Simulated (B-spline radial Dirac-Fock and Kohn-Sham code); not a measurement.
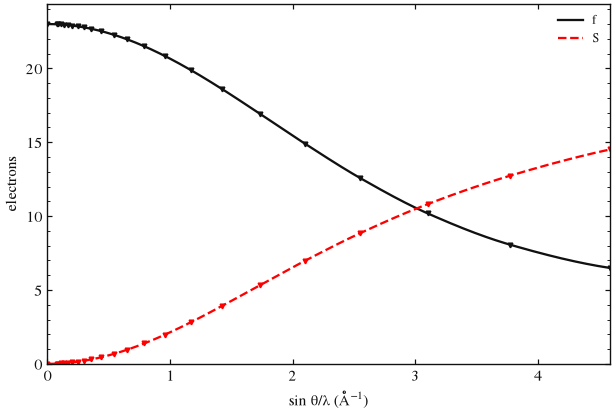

The X-ray form factor f and the incoherent scattering function S against sin θ/λ. Method: the spherical Dirac–Fock density (average of configuration), S by Waller and Hartree (computed with a radial B-spline solver).

The nuclear charge is 89. What is the species?

Ac⁶⁶⁺: f(0) = 23 electrons, so the charge is 89 − 23 = +66.

What is f at sin θ/λ = 0.96 Å⁻¹?

20.8 electrons.
